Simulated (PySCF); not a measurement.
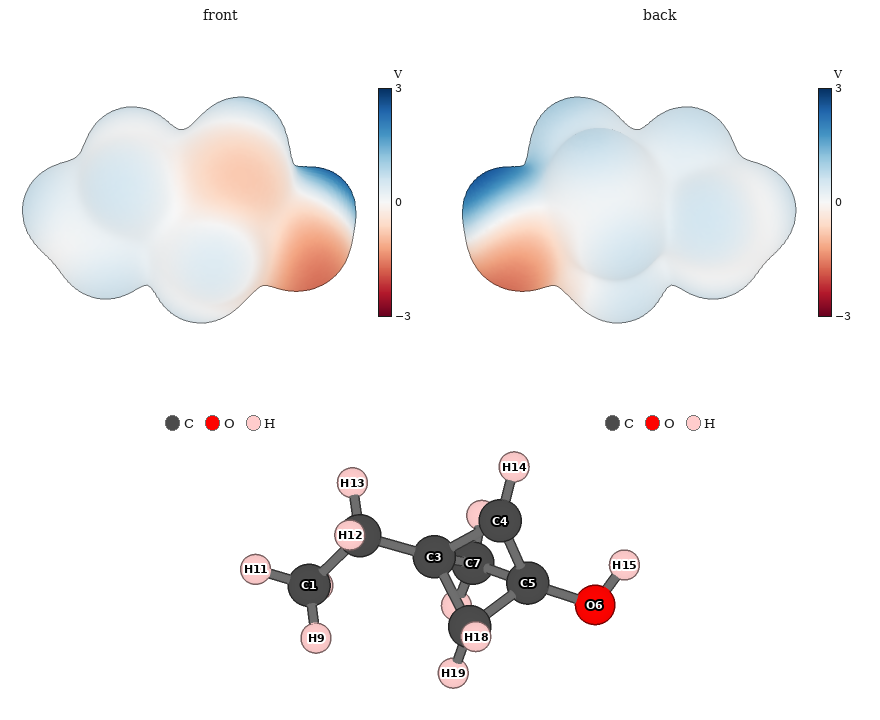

The picture shows: C7H11O (doublet). The electrostatic potential painted on the density surface at 0.002 e/bohr³, seen from the front and from behind; red is negative and blue positive. The bare structure is drawn below in the same view.

Geometry: GFN2-xTB.

Theory: UKS B3LYP, pcH-1 on C H O, non-relativistic, mean-field spin-orbit, GIAO in PySCF 2.14.0, density-fitted response routines.

```json
{"atom": "C", "x (Å)": "-2.3407", "y (Å)": "-0.4525", "z (Å)": "-0.5142"}
{"atom": "C", "x (Å)": "-1.5456", "y (Å)": "0.2812", "z (Å)": "0.5609"}
{"atom": "C", "x (Å)": "-0.0656", "y (Å)": "0.1523", "z (Å)": "0.3470"}
{"atom": "C", "x (Å)": "1.0615", "y (Å)": "0.7500", "z (Å)": "1.1715"}
{"atom": "C", "x (Å)": "1.7898", "y (Å)": "-0.0124", "z (Å)": "0.0918"}
{"atom": "O", "x (Å)": "3.1355", "y (Å)": "-0.1794", "z (Å)": "-0.1209"}
{"atom": "C", "x (Å)": "0.7494", "y (Å)": "0.6212", "z (Å)": "-0.8853"}
{"atom": "C", "x (Å)": "0.7727", "y (Å)": "-1.1524", "z (Å)": "0.2974"}
{"atom": "H", "x (Å)": "-2.0876", "y (Å)": "-1.5099", "z (Å)": "-0.5166"}
{"atom": "H", "x (Å)": "-2.1206", "y (Å)": "-0.0409", "z (Å)": "-1.4964"}
{"atom": "H", "x (Å)": "-3.4077", "y (Å)": "-0.3546", "z (Å)": "-0.3302"}
{"atom": "H", "x (Å)": "-1.7922", "y (Å)": "-0.1253", "z (Å)": "1.5446"}
{"atom": "H", "x (Å)": "-1.8113", "y (Å)": "1.3418", "z (Å)": "0.5611"}
{"atom": "H", "x (Å)": "1.1876", "y (Å)": "1.7913", "z (Å)": "1.4251"}
{"atom": "H", "x (Å)": "3.5915", "y (Å)": "0.6513", "z (Å)": "0.0542"}
{"atom": "H", "x (Å)": "0.8165", "y (Å)": "1.6933", "z (Å)": "-1.0602"}
{"atom": "H", "x (Å)": "0.5839", "y (Å)": "0.0755", "z (Å)": "-1.8138"}
{"atom": "H", "x (Å)": "0.8610", "y (Å)": "-1.7075", "z (Å)": "1.2266"}
{"atom": "H", "x (Å)": "0.6121", "y (Å)": "-1.8136", "z (Å)": "-0.5501"}
```

### Where is the surface potential most negative and most positive?

The most negative region (about −1.6 V, or −37 kcal/mol for a unit charge) lies over O6, the most positive (about +2.4 V, or +55 kcal/mol for a unit charge) over H15. O6 is a likely acceptor of a hydrogen bond.

Timing: the PySCF run behind this (19 atoms in its input) needed 79 s of wall time on one thread of Intel Xeon Platinum 8375C, with a peak memory of 1.1 GiB. The host was shared with other jobs, which can slow a run.
